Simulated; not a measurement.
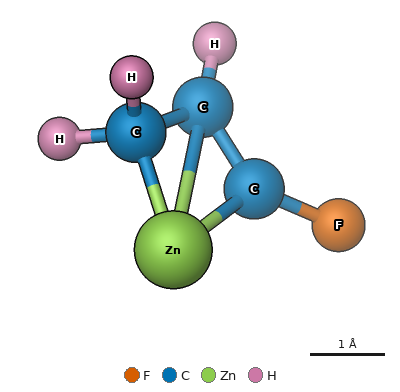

Starting structure of C₃H₃FZn (coarse preliminary run). A ball-and-stick model, seen at a tilt.

The start comes from a force field.

Method: RKS PBE-D4/def2-SVP.

Input
```yaml
crystal:
  periodic: [false, false, false]
  atoms:
    - {symbol: F, position_ang: [0.701700, 2.000900, 1.224800]}
    - {symbol: C, position_ang: [0.261200, 0.967300, 0.480500]}
    - {symbol: C, position_ang: [0.239700, -0.346200, 0.654500]}
    - {symbol: C, position_ang: [-0.265600, -0.540600, -0.680900]}
    - {symbol: Zn, position_ang: [-0.525000, 1.079000, -1.325900]}
    - {symbol: H, position_ang: [0.592200, -0.988600, 1.468700]}
    - {symbol: H, position_ang: [0.362400, -1.169400, -1.301300]}
    - {symbol: H, position_ang: [-1.274500, -1.059600, -0.576200]}
basis:
  gaussian: {orbitals: def2-SVP}
hamiltonian: {xc: pbe, dispersion: d4}
relax: {f_tol: 0.03, max_steps: 200}
```

Command:
```bash
dft run in.yaml --threads 4 --pin off --events-out ev --progress --plain --max-ram 10444MiB
```

Predict the outcome.

Answer. The energy falls by 290.7 kJ/mol in 8 geometry steps. The largest force component goes from 9.6 to 0.0066 eV/Å. F1 moves most after the best rigid fit: 0.38 Å. Largest moves by element: F 0.38 Å, H 0.29 Å, C 0.29 Å, Zn 0.12 Å. Among the contacts that change: C2–C4 1.975 → 2.488 Å, C4–Zn5 1.763 → 2.052 Å, C3–Zn5 2.557 → 2.321 Å, C3–C4 1.441 → 1.507 Å. Bond angles that change, for instance: C2–C3–C4 91.0° → 119.7°, C3–C4–Zn5 105.5° → 79.8°, F1–C2–Zn5 126.3° → 151.3°.

The structure at the end:

```xyz
8

F     0.8122    1.9072    1.5724
C     0.3171    1.2381    0.5285
C     0.2159   -0.1247    0.4737
C    -0.3600   -0.7830   -0.7540
Zn   -0.4890    1.1891   -1.3051
H     0.5589   -0.7366    1.3352
H     0.3494   -1.4217   -1.3174
H    -1.3124   -1.3257   -0.5892
```

The end point in the same view:

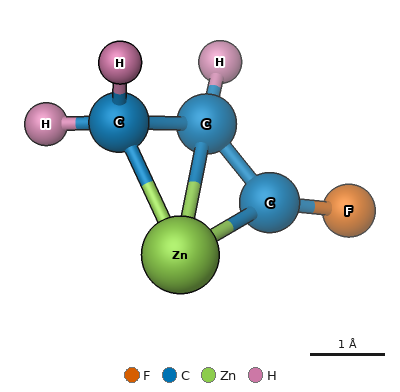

Time and hardware: the run behind this (8 atoms in its input) needed 6 s on 4 threads of Intel Xeon 6975P-C. The host was shared, and the program was a development build.
